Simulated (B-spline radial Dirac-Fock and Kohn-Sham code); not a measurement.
The ion Th⁴⁺. The calculation used Dirac–Fock ΔSCF energies in intermediate coupling of the two holes, Coulomb rates, valence shells as spectators (a B-spline radial atomic code). The Auger rates hold no Breit term, so K-L1L2 is up to 30 % low in heavy atoms.

Predict the main features of the following plot. The Auger multiplet of a K hole with both final holes in L123, lines labelled by the leading pair of holes and J, broadened by 30 eV full width. Kinetic energies count from the vacuum level; very weak lines are left out. Lines are named by their largest jj component, which in light atoms can differ from the customary names.

The strongest line is K-L2L3 J=2 at 73.265 keV (32 % of the multiplet), followed by K-L1L2 J=1 at 69.113 keV (22 %), K-L1L1 J=0 at 68.326 keV (15 %), K-L1L3 J=1 at 72.487 keV (11 %). The lines shown span 68.33 keV to 76.70 keV.

The result:

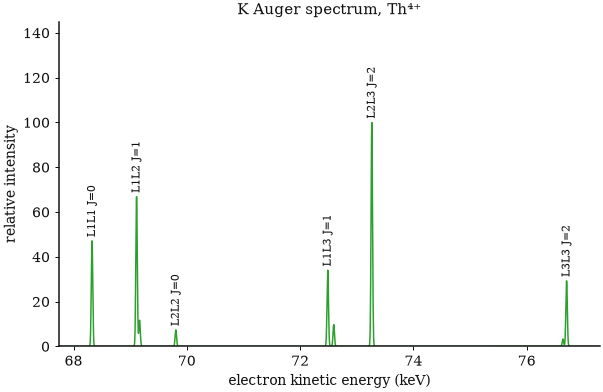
